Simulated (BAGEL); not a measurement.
**quartet NS at 4 levels**

We compute a comparison of 4 runs (ROHF/6-31G*, UHF/6-31G*, NEVPT2(11,8)/6-31G*, NEVPT2(11,8)/cc-pVTZ) of quartet NS. 

The calculation is run with BAGEL 1.2.2.

4 further runs of the same task are left out: 4 that didn't finish. Runs told in other sessions of the task aren't counted.

## Step 1: The structure to begin with

The species is NS (2 atoms), meant as a quartet with charge 0. SMILES of the parent species: `[N]=S`. Geometry: relaxed at PBE0-D4/def2-TZVP. That shape belongs to the parent species and isn't relaxed for this state.

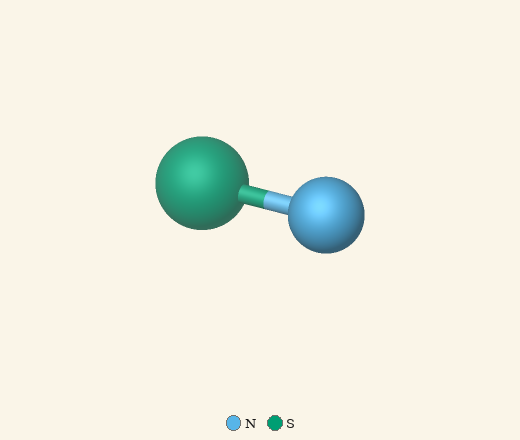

Viewed from a chosen angle; nitrogen blue, sulfur teal.

## Step 2: The energy at ROHF/6-31G(d) (density fitting with cc-pvqz-jkfit, spherical functions) (run 1)

The input, hf.json:

```json
{ "bagel" : [

{
  "title" : "molecule",
  "basis" : "6-31gs.json",
  "df_basis" : "cc-pvqz-jkfit",
  "angstrom" : true,
  "geometry" : [
    { "atom" : "N", "xyz" : [    0.000000,    0.000000,   -0.011220 ] },
    { "atom" : "S", "xyz" : [    0.000000,    0.000000,    1.474400 ] }
  ]
},
{
  "title" : "rohf",
  "charge" : 0,
  "nopen" : 3
},
{
  "title" : "print",
  "file" : "orbitals.molden",
  "orbitals" : true
}

]}
```

The basis set 6-31G* is read from a file made from the Basis Set Exchange's data (not shown).

Run with:

```console
$ BAGEL_NUM_THREADS=1 BAGEL hf.json > hf.out
```

Output:

```text
* using 1 threads per process

  ===============================================================
  ===============================================================

  *** Geometry ***

  { "atom" : "N", "xyz" : [      0.000000,      0.000000,     -0.021203 ] },
  { "atom" : "S", "xyz" : [      0.000000,      0.000000,      2.786212 ] },

  Number of auxiliary basis functions:      254

  Since a DF basis is specified, we compute 2- and 3-index integrals:
    o Being stored without compression. Storage requirement is 0.002 GB

  Number of basis functions:       32
  Number of electrons      :       23

    * METHOD: MOLECULE                             0.04

  *** Open-shell HF ***

  === Nuclear Repulsion ===
    39.8943522536

      * DIIS with orbital gradients will be used.

  === ROHF iteration (6-31gs.json) ===
      0       -451.63079255          0.05357619           0.01
      1       -451.65846824          0.05252226           0.01
      2       -451.67953822          0.04799731           0.01
      3       -451.76239448          0.00669492           0.01
      4       -451.76777681          0.00311647           0.01
      5       -451.76958330          0.00106004           0.01
      6       -451.77047188          0.00042314           0.01
      7       -451.77058628          0.00018103           0.01
      8       -451.77061204          0.00010695           0.01
      9       -451.77063016          0.00006516           0.01
     10       -451.77063381          0.00001570           0.01
     11       -451.77066477          0.00000345           0.01
     12       -451.77066614          0.00000133           0.01
     13       -451.77066666          0.00000043           0.01
     14       -451.77066698          0.00000019           0.01
     15       -451.77066714          0.00000009           0.01
     16       -451.77066714          0.00000003           0.01
     17       -451.77066716          0.00000002           0.01
     18       -451.77066716          0.00000001           0.01
    * SCF iteration converged.

    * S^2 (ROHF) is 3.7500

    * Permanent dipole moment:
           (    0.000000,    -0.000000,     0.232352) a.u.

    * METHOD: ROHF                                 0.22

    * METHOD: PRINT                                0.00

  ===============================================================
```

Run time: 0.4 s. Hardware: 1 thread of Arm Neoverse V1, shared host.

## Step 3: The energy at UHF/6-31G(d) (density fitting with cc-pvqz-jkfit, spherical functions) (run 2)

The input, calc.json:

```json
{ "bagel": [

{
  "title": "molecule",
  "basis": "6-31gs.json",
  "df_basis": "cc-pvqz-jkfit",
  "angstrom": true,
  "geometry": [
    { "atom": "N", "xyz": [       0.000000,       0.000000,      -0.011220 ] },
    { "atom": "S", "xyz": [       0.000000,       0.000000,       1.474400 ] }
  ]
},

{
  "title": "uhf",
  "nopen": 3
},

{
  "title": "print",
  "file": "orbitals.molden",
  "orbitals": true
}

]}
```

The basis set 6-31G* is read from a file made from the Basis Set Exchange's data (not shown).

Run with:

```console
$ BAGEL_NUM_THREADS=1 BAGEL calc.json > calc.out
```

Output:

```text
* using 1 threads per process

  ===============================================================
  ===============================================================

  *** Geometry ***

  { "atom" : "N", "xyz" : [      0.000000,      0.000000,     -0.021203 ] },
  { "atom" : "S", "xyz" : [      0.000000,      0.000000,      2.786212 ] },

  Number of auxiliary basis functions:      254

  Since a DF basis is specified, we compute 2- and 3-index integrals:
    o Being stored without compression. Storage requirement is 0.002 GB

  Number of basis functions:       32
  Number of electrons      :       23

    * METHOD: MOLECULE                             0.04

  *** Open-shell HF ***

  === Nuclear Repulsion ===
    39.8943522536

      * DIIS with orbital gradients will be used.

  === UHF iteration (6-31gs.json) ===
      0       -451.63079255          0.05357619           0.01
      1       -451.69295670          0.04775741           0.01
      2       -451.73084823          0.03728930           0.01
      3       -451.78123348          0.00534168           0.01
      4       -451.78673638          0.00257054           0.01
      5       -451.78805066          0.00058115           0.01
      6       -451.78813766          0.00020591           0.01
      7       -451.78815192          0.00012352           0.01
      8       -451.78815812          0.00007141           0.01
      9       -451.78816036          0.00002190           0.01
     10       -451.78816047          0.00001110           0.01
     11       -451.78816052          0.00000393           0.01
     12       -451.78816053          0.00000163           0.01
     13       -451.78816053          0.00000044           0.01
     14       -451.78816053          0.00000021           0.01
     15       -451.78816053          0.00000010           0.01
     16       -451.78816053          0.00000005           0.01
     17       -451.78816053          0.00000003           0.01
     18       -451.78816053          0.00000001           0.01
    * SCF iteration converged.

    * S^2 (UHF) is 3.7872

    * Permanent dipole moment:
           (    0.000000,    -0.000000,     0.188480) a.u.

    * METHOD: UHF                                  0.22

    * METHOD: PRINT                                0.00

  ===============================================================
```

Run time: 0.38 s. Hardware: 1 thread of Arm Neoverse V1, shared host.

## Step 4: A single-point energy at NEVPT2(11,8)/6-31G(d) (density fitting with cc-pvqz-jkfit, spherical functions) (run 3)

The input, calc.json:

```json
{ "bagel": [

{
  "title": "molecule",
  "basis": "6-31gs.json",
  "df_basis": "cc-pvqz-jkfit",
  "angstrom": "true",
  "geometry": [
    { "atom": "N", "xyz": [    0.000000,    0.000000,   -0.011220 ] },
    { "atom": "S", "xyz": [    0.000000,    0.000000,    1.474400 ] }
  ]
},
{
  "title": "hf",
  "charge": 1
},
{
  "title": "casscf",
  "nstate": 1,
  "nact": 8,
  "nclosed": 6,
  "nspin": 3,
  "maxiter": 200,
  "natocc": "true"
},
{
  "title": "nevpt2",
  "nstate": 1,
  "nact": 8,
  "nclosed": 6,
  "nspin": 3,
  "maxiter": 200,
  "natocc": "true",
  "ncore": 6
},
{
  "title": "print",
  "file": "orbitals.molden",
  "orbitals": "true"
}

]}
```

The basis set 6-31G* is read from a file made from the Basis Set Exchange's data (not shown).

Run with:

```console
$ BAGEL_NUM_THREADS=1 BAGEL calc.json > calc.out
```

Output:

```text
* using 1 threads per process

  ===============================================================
  ===============================================================

  *** Geometry ***

  { "atom" : "N", "xyz" : [      0.000000,      0.000000,     -0.021203 ] },
  { "atom" : "S", "xyz" : [      0.000000,      0.000000,      2.786212 ] },

  Number of auxiliary basis functions:      254

  Since a DF basis is specified, we compute 2- and 3-index integrals:
    o Being stored without compression. Storage requirement is 0.002 GB

  Number of basis functions:       32
  Number of electrons      :       23

    * METHOD: MOLECULE                             0.04

  *** RHF ***

  === Nuclear Repulsion ===
    39.8943522536

      * DIIS with orbital gradients will be used.

  === RHF iteration (6-31gs.json) ===
      0       -451.41043013          0.03770875           0.01
      1       -451.37613453          0.04359913           0.00
      2       -451.54833225          0.00345659           0.00
      3       -451.55016240          0.00119509           0.00
      4       -451.55057900          0.00037748           0.00
      5       -451.55062631          0.00007624           0.00
[... 4 lines of this table left out ...]
     10       -451.55062767          0.00000001           0.00
     11       -451.55062767          0.00000001           0.00
    * SCF iteration converged.

    * Permanent dipole moment:
           (    0.000000,    -0.000000,    -0.777678) a.u.

    * METHOD: HF                                   0.09

  ---------------------------
      CASSCF calculation
  ---------------------------

    * nstate   :      1
    * nclosed  :      6
    * nact     :      8
    * nvirt    :     18
  === CASSCF iteration (6-31gs.json) ===

    * Using the second-order algorithm

      0  0      -451.78595394     2.56e-02      0.01

      1  0      -451.82173149     2.51e-03      0.04

      2  0      -451.82520735     6.54e-04      0.04

[... 33 lines of this table left out ...]

     20  0      -451.82569594     8.16e-09      0.04

    * Second-order optimization converged. *

     guess   0:   closed 1111....             open ....111.

  === FCI iteration ===

      0  0      -451.79273553     9.35e-03      0.00
      1  0      -451.82398235     2.02e-03      0.00
      2  0      -451.82557969     4.97e-04      0.00
      3  0      -451.82568342     1.64e-04      0.00
      4  0      -451.82569448     5.03e-05      0.00
      5  0      -451.82569584     1.50e-05      0.00
[... 8 lines of this table left out ...]
     14  0      -451.82569594     2.97e-10      0.00
     15  0 *    -451.82569594     8.15e-11      0.00

     * ci vector, state   0, <S^2> = 3.7500
       2222aaa.    -0.9874872561
       22ab2aaa     0.0800399747
       222.aaa2    -0.0745528609
       22aa2aab     0.0697593832

    * METHOD: CASSCF                               0.83

    * freezing 6 orbitals

  === DF-NEVPT2 calculation ===

    * 3-index integral transformation done
    * assembly done

      NEVPT2 correlation energy:   -0.1720536282      0.01

          (+0)      0.0000000000
          (+0)'     0.0000000000
          (+1)      0.0000000000
          (+1)'     0.0000000000
          (+2)      0.0000000000
          (-1)      0.0000000000
          (-1)'    -0.0850148479
          (-2)     -0.0870387803

      NEVPT2 total energy:       -451.9977495689

    * METHOD: NEVPT2                               6.83

    * METHOD: PRINT                                0.00

  ===============================================================
```

Run time: 8.1 s. Hardware: 1 thread of Arm Neoverse V1, shared host; peak memory 0.47 GiB.

## Step 5: A single-point energy at NEVPT2(11,8)/cc-pVTZ (density fitting with cc-pvqz-jkfit) (run 4)

The input, input.json:

```json
{ "bagel": [

{
  "title": "molecule",
  "basis": "cc-pvtz.json",
  "df_basis": "cc-pvqz-jkfit",
  "angstrom": true,
  "geometry": [
    { "atom": "N", "xyz": [    0.000000,    0.000000,   -0.011220 ] },
    { "atom": "S", "xyz": [    0.000000,    0.000000,    1.474400 ] }
  ]
},
{ "title": "hf", "charge": 1 },
{ "title": "casscf", "nstate": 1, "nact": 8, "nclosed": 6, "nspin": 3, "maxiter": 200, "natocc": true },
{ "title": "nevpt2", "nstate": 1, "nact": 8, "nclosed": 6, "nspin": 3, "maxiter": 200, "natocc": true, "ncore": 6 },
{ "title": "print", "file": "orbitals.molden", "orbitals": true }

]}
```

The basis set cc-pVTZ is read from a file made from the Basis Set Exchange's data (not shown).

Run with:

```console
$ BAGEL_NUM_THREADS=1 BAGEL input.json > input.out
```

Output:

```text
* using 1 threads per process

  ===============================================================
  ===============================================================

  *** Geometry ***

  { "atom" : "N", "xyz" : [      0.000000,      0.000000,     -0.021203 ] },
  { "atom" : "S", "xyz" : [      0.000000,      0.000000,      2.786212 ] },

  Number of auxiliary basis functions:      254

  Since a DF basis is specified, we compute 2- and 3-index integrals:
    o Being stored without compression. Storage requirement is 0.008 GB

  Number of basis functions:       64
  Number of electrons      :       23

    * METHOD: MOLECULE                             0.06

  *** RHF ***

  === Nuclear Repulsion ===
    39.8943522536

      * DIIS with orbital gradients will be used.

  === RHF iteration (cc-pvtz.json) ===
      0       -451.57243363          0.01249530           0.01
      1       -451.58745762          0.01204512           0.01
      2       -451.60875282          0.00236893           0.01
      3       -451.61019868          0.00072222           0.01
      4       -451.61040782          0.00020253           0.01
      5       -451.61043355          0.00006724           0.01
[... 4 lines of this table left out ...]
     10       -451.61043629          0.00000001           0.01
     11       -451.61043629          0.00000000           0.01
    * SCF iteration converged.

    * Permanent dipole moment:
           (    0.000000,    -0.000000,    -0.798286) a.u.

    * METHOD: HF                                   0.19

  ---------------------------
      CASSCF calculation
  ---------------------------

    * nstate   :      1
    * nclosed  :      6
    * nact     :      8
    * nvirt    :     50
  === CASSCF iteration (cc-pvtz.json) ===

    * Using the second-order algorithm

      0  0      -451.84033308     1.76e-02      0.02

      1  0      -451.88034483     2.18e-03      0.10

      2  0      -451.88455038     6.67e-04      0.09

[... 41 lines of this table left out ...]

     24  0      -451.88501806     6.22e-09      0.08

    * Second-order optimization converged. *

     guess   0:   closed 1111....             open ....111.

  === FCI iteration ===

      0  0      -451.85168981     9.28e-03      0.00
      1  0      -451.88335580     2.00e-03      0.00
      2  0      -451.88490664     4.80e-04      0.00
      3  0      -451.88500610     1.58e-04      0.00
      4  0      -451.88501663     4.89e-05      0.00
      5  0      -451.88501797     1.36e-05      0.00
[... 8 lines of this table left out ...]
     14  0      -451.88501806     2.80e-10      0.00
     15  0 *    -451.88501806     7.98e-11      0.00

     * ci vector, state   0, <S^2> = 3.7500
       2222aaa.    -0.9870427160
       22ab2aaa     0.0826345936
       222.aaa2    -0.0746546135
       22aa2aab     0.0727319611

    * METHOD: CASSCF                               2.13

    * freezing 6 orbitals

  === DF-NEVPT2 calculation ===

    * 3-index integral transformation done
    * assembly done

      NEVPT2 correlation energy:   -0.2443278530      0.04

          (+0)      0.0000000000
          (+0)'     0.0000000000
          (+1)      0.0000000000
          (+1)'     0.0000000000
          (+2)      0.0000000000
          (-1)      0.0000000000
          (-1)'    -0.1013943252
          (-2)     -0.1429335279

      NEVPT2 total energy:       -452.1293459116

    * METHOD: NEVPT2                               7.17

    * METHOD: PRINT                                0.01

  ===============================================================
```

It took 9.9 s on 1 thread of Arm Neoverse V1, shared host; peak memory 0.47 GiB.

## Step 6: All runs side by side

```csv
run,level,iteration cap,active rule,energy (Eh),wall time
1,"ROHF/6-31G* (density fitting with cc-pvqz-jkfit, spherical functions)",–,–,-451.770667,0.4 s
2,"UHF/6-31G* (density fitting with cc-pvqz-jkfit, spherical functions)",–,–,-451.788161,0.38 s
3,"NEVPT2(11,8)/6-31G* (density fitting with cc-pvqz-jkfit, spherical functions)",200,valence,-451.997750,8.1 s
4,"NEVPT2(11,8)/cc-pVTZ (density fitting with cc-pvqz-jkfit)",200,valence,-452.129346,9.9 s
```

## Step 7: What came out

```
           quantity          value
run 4: total energy  -452.12935 Eh
```

All runs together took 19 s, the longest 9.9 s.
